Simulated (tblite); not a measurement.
Si$_{3}$H$_{8}$O$_{2}$: molecular dynamics (part 1 of 2)

The run: molecular dynamics of Si$_{3}$H$_{8}$O$_{2}$, SMILES O[Si@@H]([SiH3])O[SiH3]. Method and program: GFN2-xTB Langevin dynamics, gas phase (tblite 0.8.0).

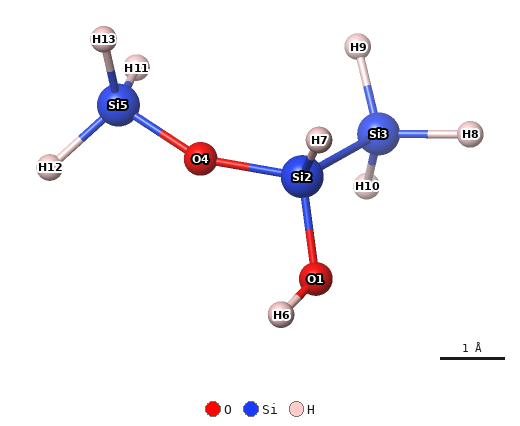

Fig. 1: The input geometry (ball-and-stick view, seen at a tilt; atoms are numbered from 1 in the order of the input).

## Input
```
{"job": {"kind": "md", "xc": "GFN2-xTB", "basis": "xTB", "temperature": 400, "steps": 2000, "every": 50}, "charge": 0, "multiplicity": 1}
O     -0.797505    -1.832145    -1.236564
Si    -0.369388    -0.287363    -0.969561
Si    -2.044366     0.558643     0.341798
O      1.063471    -0.299218    -0.184117
Si     2.207408     0.296193     0.785317
H     -0.183885    -2.473826    -1.587492
H     -0.025373     0.348300    -2.248037
H     -3.259947     0.813124    -0.441137
H     -1.677216     1.846098     0.951260
H     -2.452363    -0.302779     1.460580
H      1.553509     0.906708     1.942461
H      3.020623    -0.862902     1.146926
H      2.960643     1.289652     0.020838
```

The first line tells a small driver script what to run in tblite; the rest is the geometry in Å.

Machine: 1 CPU thread, shared host.

Run as:
```bash
OMP_NUM_THREADS=1 python <driver script> task.json out
```

## Log
```
t/fs     T/K      E/eV
    0.0   333.4   -477.67156
   25.0   287.6   -477.44330
   50.0   265.2   -477.24566
   75.0   418.7   -477.14717
  100.0   394.3   -477.04554
  125.0   579.1   -477.03919
  150.0   546.2   -477.07325
  175.0   435.5   -477.12105
  200.0   270.1   -476.92468
  225.0   413.4   -477.14973
  250.0   480.8   -477.25853
  275.0   442.0   -477.07326
  300.0   339.9   -476.79917
  325.0   485.9   -477.08397
  350.0   470.7   -477.04757
  375.0   567.7   -476.76809
  400.0   462.0   -476.20317
  425.0   574.5   -476.47167
  450.0   653.7   -476.42644
  475.0   629.0   -476.83983
  500.0   799.0   -476.91157
  525.0   811.6   -476.70744
  550.0   783.7   -476.88255
  575.0   533.4   -476.52560
  600.0   710.7   -477.03405
  625.0   574.9   -477.05451
  650.0   366.4   -477.13839
  675.0   458.9   -477.21904
  700.0   503.8   -477.21177
  725.0   614.8   -477.15404
  750.0   414.5   -476.89226
  775.0   370.4   -476.86631
  800.0   409.1   -476.92576
  825.0   662.0   -476.96183
  850.0   545.1   -476.84385
  875.0   501.8   -476.30446
  900.0   728.1   -476.89053
  925.0   884.9   -476.82762
  950.0   771.9   -476.92287
  975.0   780.0   -476.99750
 1000.0   578.4   -476.70408
```

## Trajectory as extended XYZ (Å, eV, eV/Å), 35 of the 41 frames kept, from step=0 to step=40
```
13
Properties=species:S:1:pos:R:3:forces:R:3 step=0 time_fs=0.0 energy=-477.67156 temperature=333.4
O    -0.7975   -1.8321   -1.2366    0.0007  -0.0008  -0.0030
Si   -0.3694   -0.2874   -0.9696    0.0007  -0.0003  -0.0036
Si   -2.0444    0.5586    0.3418   -0.0031  -0.0035   0.0008
O     1.0635   -0.2992   -0.1841    0.0022   0.0001  -0.0005
Si    2.2074    0.2962    0.7853    0.0022  -0.0002   0.0015
H    -0.1839   -2.4738   -1.5875    0.0022  -0.0017   0.0046
H    -0.0254    0.3483   -2.2480   -0.0040   0.0018   0.0011
H    -3.2599    0.8131   -0.4411    0.0009   0.0019   0.0032
H    -1.6772    1.8461    0.9513    0.0005  -0.0035  -0.0035
H    -2.4524   -0.3028    1.4606   -0.0005   0.0041  -0.0025
H     1.5535    0.9067    1.9425    0.0027   0.0004   0.0075
H     3.0206   -0.8629    1.1469   -0.0071   0.0036  -0.0056
H     2.9606    1.2897    0.0208    0.0025  -0.0019   0.0001
13
Properties=species:S:1:pos:R:3:forces:R:3 step=1 time_fs=25.0 energy=-477.44330 temperature=287.6
O    -0.7146   -1.8986   -1.3083    0.0511   1.0221   0.2947
Si   -0.3839   -0.2981   -0.9924   -0.8234  -0.4993  -0.6907
Si   -2.0321    0.5663    0.3796    0.4927   0.8396  -0.5550
O     1.0313   -0.2309   -0.2206    1.0302   0.0536   0.5987
Si    2.1707    0.2886    0.8171    0.0777  -0.2281   0.9044
H    -0.0085   -2.4937   -1.5332    0.1313  -0.1066  -0.0650
H    -0.1363    0.3822   -2.3109    0.0078  -0.2763   0.4822
H    -3.3217    0.3327   -0.2797   -0.0750  -0.0232   0.2803
H    -1.8767    2.0856    0.4690   -0.1214  -0.7744  -0.0921
H    -1.9226    0.1673    1.7756   -0.2118  -0.1906   0.1729
H     1.5083    0.8973    2.0352    0.2049  -0.3847  -0.6586
H     3.1194   -0.8140    1.2850   -0.7853   0.4502  -0.4416
H     2.9687    1.3034    0.1564    0.0211   0.1178  -0.2301
13
Properties=species:S:1:pos:R:3:forces:R:3 step=2 time_fs=50.0 energy=-477.24566 temperature=265.2
O    -0.6391   -1.8785   -1.2820   -0.4750   0.7258   0.3384
Si   -0.3884   -0.2731   -1.0044   -0.5849  -0.8570  -1.0720
Si   -2.0117    0.5288    0.3487   -0.7810  -2.0776   0.5483
O     0.9923   -0.1873   -0.2069    1.1091   0.6622   0.7376
Si    2.1503    0.2958    0.8520    0.1471   0.5992  -2.0811
H    -0.0188   -2.3710   -1.7953    0.3274  -0.2810  -0.2086
H    -0.1591    0.3004   -2.3466    0.0781   0.1161   0.1853
H    -3.3548   -0.1714    0.4723    0.5339   0.3906  -0.4694
H    -2.2519    1.8918    0.1264   -0.2729   1.4433  -0.0825
H    -1.5965    0.1955    1.7076    0.2278   0.3582   0.3906
H     1.5885    0.9610    1.9820   -0.2828   0.3798   0.4721
H     2.6582   -1.0020    1.0769    0.7095  -0.8754   0.4876
H     3.1090    1.1777    0.0048   -0.7363  -0.5842   0.7539
13
Properties=species:S:1:pos:R:3:forces:R:3 step=4 time_fs=100.0 energy=-477.04554 temperature=394.3
O    -0.6955   -1.8713   -1.2086    0.5657  -0.2599  -0.2801
Si   -0.2935   -0.2877   -1.0796   -0.3897  -0.0530   0.1938
Si   -2.0707    0.3856    0.3044    0.3321  -2.3069  -0.1760
O     1.1175   -0.0515   -0.2286   -1.3133   0.0286  -1.3010
Si    2.0974    0.4079    0.9307    1.2690  -0.6408   1.4734
H    -0.2339   -2.4643   -1.8251   -0.3209   0.4013   0.5638
H    -0.1388    0.0080   -2.5417    0.2970   0.3958   0.6156
H    -2.6239   -1.0314    0.7380    0.1794   1.2181  -0.3959
H    -3.0983    1.1899   -0.2822   -0.5153   0.3150  -0.4959
H    -1.9112    0.9866    1.5925    0.4077   0.4603   0.6769
H     1.6402    1.4389    1.9627    0.0896  -0.5812  -0.8789
H     2.3005   -0.9514    1.6313   -0.0386   1.0015  -0.2628
H     3.3673    0.7956    0.2376   -0.5627   0.0211   0.2672
13
Properties=species:S:1:pos:R:3:forces:R:3 step=5 time_fs=125.0 energy=-477.03919 temperature=579.1
O    -0.5432   -1.9081   -1.0969   -0.3273   0.7963   0.1067
Si   -0.3473   -0.2851   -1.0166    1.0942  -0.7188   1.8862
Si   -2.1535    0.3425    0.2224    0.1367   0.9660  -0.0045
O     1.1519   -0.0018   -0.2732   -1.7233  -0.7756  -0.8318
Si    2.1296    0.4022    0.9363    1.0156   0.0583  -2.3550
H    -0.1429   -2.4238   -1.7727    0.4172  -0.4627  -0.4156
H    -0.0326    0.4581   -2.1629    0.1678   0.4064  -1.3637
H    -2.9549   -0.6513    0.9101   -0.0131  -0.2224   0.3064
H    -3.2246    0.9540   -0.6776    0.6244  -0.0545   0.5117
H    -1.5000    1.3059    1.2393   -0.8118  -0.4713  -0.5085
H     1.4550    1.5847    1.3057   -0.1082   1.1535   0.7560
H     2.2131   -0.6065    1.9193    0.1240  -0.7451   0.8012
H     3.3668    0.5186    0.0059   -0.5962   0.0698   1.1109
13
Properties=species:S:1:pos:R:3:forces:R:3 step=6 time_fs=150.0 energy=-477.07325 temperature=546.2
O    -0.4118   -1.9180   -1.0952   -1.4426   0.9285   0.1542
Si   -0.3117   -0.2903   -0.9792   -1.4864  -0.2390  -1.3484
Si   -2.2318    0.3078    0.1712   -0.6460   0.9369  -1.3371
O     1.0640   -0.0032   -0.2200    1.1749   0.4246   0.5584
Si    2.1442    0.4282    0.8997   -0.9776   1.9850   0.9775
H     0.3738   -2.3963   -1.1293    1.4971  -1.1040  -0.1533
H    -0.1645    0.1965   -2.4499    0.1060  -0.1605   1.1289
H    -3.0541   -0.6378    0.9574    0.2528   0.1485  -0.1799
H    -3.1720    1.0246   -0.9114    0.6505  -0.9140   0.8224
H    -2.0018    1.5310    0.9314    0.1328  -0.0007   0.4697
H     1.8791    1.8899    1.4698    0.0227  -1.1589  -0.7319
H     1.9895   -0.3549    2.0898   -0.1193  -0.6328   0.2955
H     3.4643    0.4653    0.4008    0.8350  -0.2137  -0.6561
13
Properties=species:S:1:pos:R:3:forces:R:3 step=7 time_fs=175.0 energy=-477.12105 temperature=435.5
O    -0.3867   -1.9309   -1.1762    0.0399  -0.9482   0.1493
Si   -0.3476   -0.3332   -0.9994    1.2117   0.9052   0.3538
Si   -2.2619    0.3744    0.0894    0.4419  -1.5570   1.1085
O     1.0464    0.0367   -0.1584    0.3157   0.3565   1.1716
Si    2.1882    0.4519    0.9863    0.2076  -2.8547  -1.7160
H     0.0950   -2.6090   -0.6829   -0.2350   0.6400  -0.3046
H     0.1516    0.2479   -2.2643   -0.4028  -0.1688  -0.0040
H    -2.7372   -0.8564    0.9404    0.2682   0.8494  -0.5050
H    -3.3726    0.5112   -0.8130   -0.3987   0.4091  -0.2986
H    -2.0702    1.3805    1.1546   -0.1363   0.0774  -0.3562
H     2.0035    1.7767    1.4105   -0.1350   1.1717   0.1946
H     2.1501   -0.4962    2.1568   -0.2155   0.4143  -0.4254
H     3.4778   -0.0134    0.2274   -0.9618   0.7053   0.6321
13
Properties=species:S:1:pos:R:3:forces:R:3 step=8 time_fs=200.0 energy=-476.92468 temperature=270.1
O    -0.4395   -1.9422   -1.2113    0.4449   1.0796   0.2060
Si   -0.2707   -0.2786   -0.9658   -0.7036  -1.2533  -1.2044
Si   -2.2528    0.2891    0.0513    0.4601   2.5301  -2.4970
O     0.9509    0.0593    0.0335   -0.2948  -0.3217  -0.6974
Si    2.2096    0.4370    0.9479   -2.0960   0.3355   1.4233
H    -0.1173   -2.5806   -0.5793    0.0016   0.0916  -0.0449
H    -0.0137    0.1416   -2.4177    0.0497  -0.1633   1.0795
H    -2.9111   -0.7248    0.7113   -1.1261  -1.5428   1.1142
H    -3.1860    0.9095   -1.0756    0.6218  -0.7819   0.8641
H    -2.1437    1.5135    0.8253    0.0462   0.0850   0.5121
H     2.1170    1.8787    1.0177   -0.2116   0.4966   0.4734
H     1.8278   -0.3909    2.1111    0.5081   0.2819  -0.0473
H     3.3998    0.3135    0.2891    2.2998  -0.8376  -1.1817
13
Properties=species:S:1:pos:R:3:forces:R:3 step=9 time_fs=225.0 energy=-477.14973 temperature=413.4
O    -0.4442   -1.8512   -1.2803    0.0266  -0.2535   0.0456
Si   -0.3057   -0.2778   -0.9450    1.7715   0.4949  -0.4472
Si   -2.2502    0.2944    0.0018   -0.9551  -1.5208   0.7050
O     0.8996   -0.0362    0.1931   -0.7934   0.0060  -0.6018
Si    2.2400    0.4639    0.9192    1.0948  -1.4849  -0.6070
H     0.1373   -2.5106   -0.9185    0.1225  -0.0778  -0.0286
H     0.2985    0.3424   -2.2152   -0.4348  -0.2733   0.7720
H    -3.0538   -0.8997    0.6110    0.6667   0.7190  -0.3292
H    -3.1736    0.6725   -1.0164   -0.5644   0.5420  -0.5676
H    -2.1565    1.1902    1.1110   -0.0034   0.6458   0.4889
H     2.3522    1.8806    1.1460    0.0011   0.5043  -0.4686
H     2.2227   -0.0560    2.2689   -0.1241  -0.3588   0.3390
H     3.3375   -0.3661    0.1199   -0.8081   1.0572   0.6996
13
Properties=species:S:1:pos:R:3:forces:R:3 step=11 time_fs=275.0 energy=-477.07326 temperature=442.0
O    -0.2216   -1.8047   -1.2348   -0.8149  -0.0705   0.0297
Si   -0.2990   -0.2505   -0.8235    0.1617   1.2157   0.0186
Si   -2.3947    0.3510   -0.0336    0.2602   0.6273  -0.3810
O     0.7987   -0.1360    0.4175    0.0499   0.2851  -0.4784
Si    2.3239    0.3398    0.7531   -1.0156   1.2237   0.7301
H     0.4932   -2.0891   -1.7681    0.6735  -0.4966  -0.4820
H     0.1115    0.6621   -2.1053   -0.1951  -0.8643   1.2332
H    -3.4896   -0.5002    0.3134   -0.2557  -0.9760   0.3976
H    -3.1788    1.0952   -1.0153    0.1645   0.1609  -0.6536
H    -2.4952    1.3828    0.9904    0.3744   0.0460   0.4531
H     2.3657    1.7446    0.2823    0.0982  -0.2171   0.0524
H     2.4493    0.3790    2.2386   -0.0866  -0.2999  -0.6001
H     3.2465   -0.4199   -0.0128    0.5855  -0.6344  -0.3197
13
Properties=species:S:1:pos:R:3:forces:R:3 step=12 time_fs=300.0 energy=-476.79917 temperature=339.9
O    -0.1167   -1.7870   -1.3007   -1.9207   0.6119   0.4616
Si   -0.3527   -0.2657   -0.7499    1.1031   0.4933  -1.4698
Si   -2.3997    0.4150   -0.0243    0.5229  -0.5397  -0.9248
O     0.7556   -0.0339    0.4283   -0.3206   0.3196  -0.1070
Si    2.3069    0.2886    0.6978    0.6343  -0.8171  -0.6837
H     0.7410   -2.1051   -1.4254    1.5389  -0.6024  -0.1845
H     0.1410    0.5364   -2.0617   -0.3239  -0.4156   1.1513
H    -3.0588   -0.8833    0.1353   -0.5357   0.2092   0.1642
H    -2.8511    1.0637   -1.3171   -0.2282  -0.0521   0.9333
H    -2.3559    1.1636    1.2314   -0.2834   0.1419  -0.1393
H     2.4779    1.7756    0.5123    0.0926  -0.9510  -0.0144
H     2.5639   -0.2738    1.9968   -0.0381   0.2820   0.7209
H     3.0187   -0.8881   -0.0773   -0.2413   1.3199   0.0921
13
Properties=species:S:1:pos:R:3:forces:R:3 step=13 time_fs=325.0 energy=-477.08397 temperature=485.9
O    -0.1252   -1.8114   -1.1847    1.3495  -0.4442   0.6830
Si   -0.2922   -0.2189   -0.8414   -0.8247  -0.2489   1.6468
Si   -2.4036    0.3925   -0.0355   -0.5012  -0.0917   0.4217
O     0.6834    0.1507    0.4613    0.7158  -0.4927  -0.7050
Si    2.3198    0.1524    0.6692   -1.4701   1.3203   1.7622
H     0.6715   -2.3002   -0.8296   -1.4220   0.8285  -0.6569
H     0.1793    0.6075   -1.8807    0.4891   0.4971  -1.0519
H    -3.3094   -0.7357    0.3667    0.3394   0.2251  -0.3172
H    -3.2798    1.3109   -0.8160    0.3369  -0.3771  -0.2657
H    -2.4745    1.1944    1.2062    0.3886  -0.1263   0.0299
H     2.7392    1.5619    0.5693   -0.1886   0.0798   0.3216
H     2.4093   -0.3877    2.0590    0.1051   0.0549  -0.7533
H     3.0832   -0.3113   -0.4044    0.6823  -1.2246  -1.1152
13
Properties=species:S:1:pos:R:3:forces:R:3 step=14 time_fs=350.0 energy=-477.04757 temperature=470.7
O    -0.1614   -1.7539   -1.0891    0.0127  -1.2823   0.8041
Si   -0.2835   -0.1581   -0.8592   -0.3647  -0.2149  -1.8255
Si   -2.3566    0.3888   -0.0316    0.8005   0.1451   0.1501
O     0.7018    0.2180    0.3489    0.7583   0.7337   1.0104
Si    2.2846    0.0866    0.7006   -0.1806  -2.2413  -1.4195
H    -0.1003   -2.3560   -0.3247   -0.1072   0.4578  -0.7494
H     0.3270    0.0741   -2.2592   -0.5207   0.3610   1.0301
H    -3.2457   -0.7553    0.0104   -0.1453  -0.3735   0.3226
H    -3.1227    1.2733   -0.8538   -0.2952   0.6191  -0.4760
H    -2.1434    1.0817    1.2542   -0.2893  -0.1860   0.0191
H     2.8872    1.3588    0.7871    0.3300   0.9446  -0.0673
H     2.4709   -0.7036    1.9183   -0.1885   0.0757   0.0503
H     2.6682   -0.8607   -0.5115    0.1899   0.9611   1.1511
13
Properties=species:S:1:pos:R:3:forces:R:3 step=15 time_fs=375.0 energy=-476.76809 temperature=567.7
O    -0.1903   -1.8438   -0.9740    0.2402   1.2608  -0.2849
Si   -0.2759   -0.1613   -0.8760    0.0685  -1.1199  -0.4373
Si   -2.2796    0.4367   -0.0681   -0.4653   0.1581  -0.8884
O     0.6830    0.3016    0.3548    0.7979  -0.1214  -0.6109
Si    2.2480    0.0323    0.6742    0.7688   0.7590   2.1004
H    -0.8099   -2.4504   -0.5683    0.0953   0.3371  -0.1173
H     0.1536    0.5883   -2.1632   -0.0710  -0.9251   0.8848
H    -3.2316   -0.6652   -0.1249   -0.3578  -0.3068  -0.5053
H    -2.5996    1.4568   -1.1294   -0.4334  -0.1470   0.7515
H    -2.5319    0.6450    1.3299    0.1685   0.7269   0.6091
H     2.8059    1.4032    1.1158   -0.4309  -0.8885  -0.7058
H     2.2018   -0.7150    1.9642   -0.1274   0.0757  -0.3364
H     3.1576   -0.7608   -0.1375   -0.2534   0.1912  -0.4595
13
Properties=species:S:1:pos:R:3:forces:R:3 step=16 time_fs=400.0 energy=-476.20317 temperature=462.0
O    -0.0614   -1.8236   -0.9546   -1.1436  -0.9243  -0.2976
Si   -0.2867   -0.2343   -0.8458    0.4123   1.0291   0.9317
Si   -2.3245    0.4567   -0.1351   -2.2064   0.5787   1.6392
O     0.6992    0.2224    0.3672   -1.0753  -0.3028  -0.2639
Si    2.2790    0.0712    0.7366   -0.6385   1.5075  -2.4414
H    -0.8848   -2.1923   -1.2983    0.6659  -0.5436   0.0973
H     0.2213    0.2542   -2.0940    0.1766   0.4318  -0.5902
H    -3.5091   -0.5387   -0.3205    1.0485   0.1365   0.1881
H    -3.2726    1.5760   -0.4451    0.7553   0.0274  -0.6407
H    -2.3782    0.9235    1.3741    0.3080  -0.7845  -0.9660
H     2.4828    1.5336    0.6251    0.5558  -0.0472   0.8265
H     2.1257   -0.6066    1.9867    0.5356  -0.3670   0.2961
H     2.6724   -0.1389   -0.7422    0.6059  -0.7415   1.2210
13
Properties=species:S:1:pos:R:3:forces:R:3 step=18 time_fs=450.0 energy=-476.42644 temperature=653.7
O    -0.1735   -1.9123   -1.0887   -0.1739   1.9262   1.7183
Si   -0.2852   -0.2484   -0.8567   -1.7428  -1.0439  -1.5436
Si   -2.3203    0.3433   -0.0209   -1.1572   1.6919  -0.3434
O     0.6767    0.0897    0.3222    2.1561   0.2699   1.7400
Si    2.3239    0.2871    0.7462   -2.6271   1.3495  -0.6688
H    -0.0590   -2.1945   -1.9506    0.1968  -0.8543  -1.9651
H    -0.0998    0.5350   -2.1828    0.2742  -0.6962   0.8012
H    -3.4823   -0.5646   -0.1359    0.2952  -0.0081   0.0448
H    -2.8044    1.5963   -0.8370    0.3338  -0.9781   0.1350
H    -2.5744    1.1138    1.2343    0.3644  -0.6422   0.0411
H     2.0851    1.5560    1.5251    0.5243  -0.3737  -0.3963
H     2.5674   -0.7078    1.7629    0.3822  -0.4527  -0.2319
H     2.5486    0.5450   -0.7004    1.1741  -0.1883   0.6686
13
Properties=species:S:1:pos:R:3:forces:R:3 step=19 time_fs=475.0 energy=-476.83983 temperature=629.0
O    -0.1888   -1.8783   -1.0970   -0.6544  -1.5616  -0.8889
Si   -0.3460   -0.2930   -0.9155    0.0699   0.5328   0.2286
Si   -2.3078    0.3197    0.0593   -0.5361  -0.5843   1.2033
O     0.7249    0.0814    0.2231    1.9423   0.9755   0.6526
Si    2.3176    0.3998    0.7445   -0.6438  -1.4943  -1.2086
H    -0.6498   -2.3250   -1.8310    0.5004   0.3182   0.8159
H     0.2493    0.2030   -2.1222    0.0113   0.5885  -0.6876
H    -3.3492   -0.7246    0.2381    0.2689  -0.3505  -0.1530
H    -3.2738    1.2437   -0.5193    0.3009   0.6075  -0.1396
H    -2.0093    0.5101    1.5408   -0.1820   0.3260  -0.7451
H     2.1040    1.4622    1.7044   -0.0907  -0.0352   0.2288
H     2.6160   -1.0763    0.9684    0.1405   1.0547   0.2267
H     3.4770    0.9174   -0.1788   -1.1271  -0.3773   0.4668
13
Properties=species:S:1:pos:R:3:forces:R:3 step=20 time_fs=500.0 energy=-476.91157 temperature=799.0
O    -0.1463   -1.9605   -1.1140   -0.3130   0.3489  -0.0730
Si   -0.3139   -0.3104   -1.0027   -0.0777  -0.2090   0.5290
Si   -2.3243    0.2623    0.1538    0.9534  -0.4780  -1.9378
O     0.8657    0.1799    0.0970   -3.4945  -1.3355  -2.3558
Si    2.2128    0.4546    0.7992    2.3246  -1.2056   2.3652
H    -0.8607   -2.5967   -1.2661    0.5250   0.6907   0.0906
H    -0.0924    0.2654   -2.4266    0.1157  -0.4173   1.1085
H    -3.1744   -0.9504    0.1972   -0.0750   0.3587   0.1535
H    -2.8739    1.3086   -0.7459   -0.2720  -0.2320   0.3420
H    -2.0384    0.8490    1.4100   -0.0690   0.3125   0.9849
H     1.8214    1.0048    2.0741   -0.1009   0.3177   0.3669
H     3.1832   -0.6819    1.1724   -0.7398   0.4887  -0.4160
H     2.8074    1.2651   -0.1492    1.2233   1.3603  -1.1579
```

Cost: the tblite run behind this (13 atoms in its input) took 40 s (wall time) on one thread (processor not recorded).
